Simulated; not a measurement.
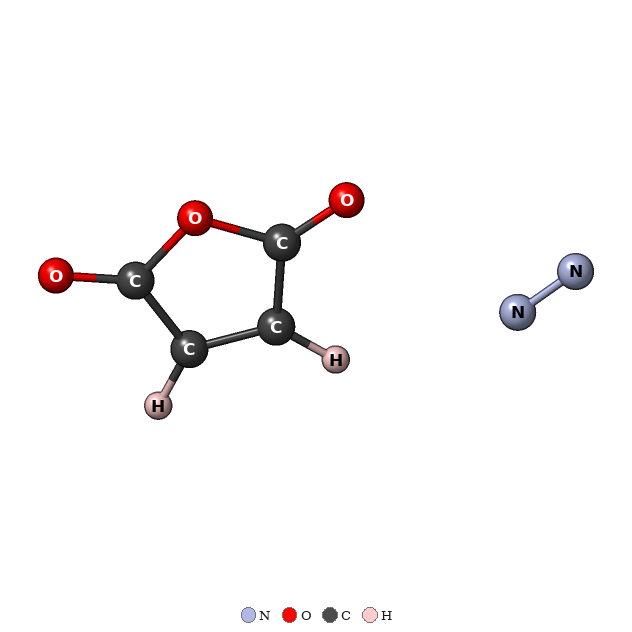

The picture comes from a calculation with the program.

A ball-and-stick model of a molecule. Every bond is drawn as one stick, whatever its order.

Describe the molecule.

It has 11 atoms: 4 carbon, 2 hydrogen, 2 nitrogen and 3 oxygen (C₄H₂N₂O₃). Its SMILES string is `N#N.O=C1C=CC(=O)O1`. Judged by distances it falls into 2 fragments: N2, C4H2O3. Independent rings (smallest set): 1 of 5 members. Among its groups: alkene. All atoms lie on one plane. Coordination: 4 C trigonal planar; 1 O bent.

The PBE0-D4/def2-TZVP relaxation behind this (11 atoms in its input) took 24 s of wall time on one NVIDIA H100 GPU, with 3 threads (processor not recorded). The GPU was shared, so the time is rough. The program was a development build.
